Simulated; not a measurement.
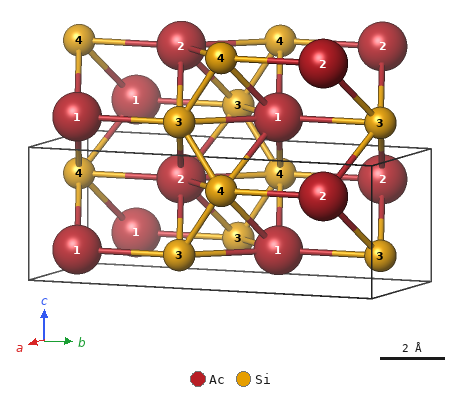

Solid AcSi (built on the CrB type), before the relaxation. Style: ball-and-stick. Shown: the conventional cell (2 times the calculation's cell), repeated 1 × 1 × 2 with one cell outlined, slightly off an axis. Lengths and directions refer to the drawn axes.

Level of theory: DFT PBE, scalar-relativistic, plane waves, PAW.

The input:
```yaml
crystal:
  lattice:
    - [2.3361709951, -5.8581525086, 0.0]
    - [2.3361709951, 5.8581525086, 0.0]
    - [0.0, 0.0, 4.1963965516]
  atoms:
    - { symbol: Ac, position: [0.8585717775, 0.1414282225, 0.25] }
    - { symbol: Ac, position: [0.1414282225, 0.8585717775, 0.75] }
    - { symbol: Si, position: [0.5613291087, 0.4386708913, 0.25] }
    - { symbol: Si, position: [0.4386708913, 0.5613291087, 0.75] }
basis:
  ecutwfc: 600
  ecutrho_ratio: 5
kpoints:
  mp_grid: { grid: [8, 8, 8] }
hamiltonian:
  xc: pbe
scf:
  occupations: { method: gaussian, width: 0.05 }
output:
  forces: true
  stress: true
  eigenvalues: true
relax:
  f_tol: 0.01
  max_steps: 40
  cell: { stress_tol: 0.1, fix: [volume] }
```

**Where does the relaxation end?**

After 3 accepted moves (4 points after the start) the energy has fallen by 22.2 meV per cell of the calculation. Largest force component: 0.19 eV/Å at the start, 0.0036 eV/Å at the end. The pressure goes from −0.30 to −0.48 GPa. At 1 point the geometry stayed and the basis and grid were re-selected for the new cell (energy shift of less than 0.05 meV per cell of the calculation at most each time). The largest moves relative to the cell, 0.035 Å, are those of Si3 and Si4. Si4 goes along +b. Ac stays in place. The drawn cell changes at constant volume: a 4.672 → 4.753 Å (+1.7 %), b 11.716 → 11.762 Å (+0.4 %), c 4.196 → 4.109 Å (−2.1 %). Some distances before and after: Ac1–Si3 3.332 → 3.392 Å, Ac1–Si3 (another image) 3.483 → 3.461 Å, Si3–Si4 2.543 → 2.551 Å, Ac1–Si4 3.277 → 3.270 Å. The space group stays Cmcm (No. 63). The run took about 4 core-minutes on a shared host.

The structure at the end:

```
CELL_PARAMETERS angstrom
2.37654 -5.88094 0.00000
2.37654 5.88094 0.00000
0.00000 0.00000 4.10912
ATOMIC_POSITIONS crystal
Ac 0.85854 0.14146 0.25000
Ac 0.14146 0.85854 0.75000
Si 0.56429 0.43571 0.25000
Si 0.43571 0.56429 0.75000
```

After the run, drawn alike:

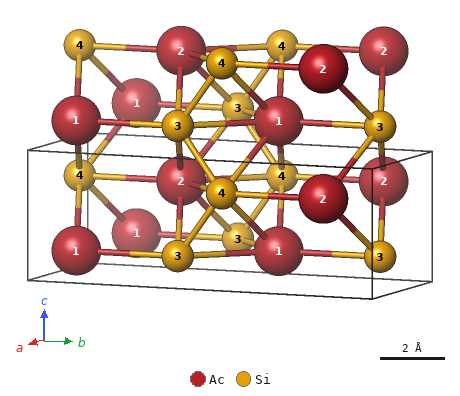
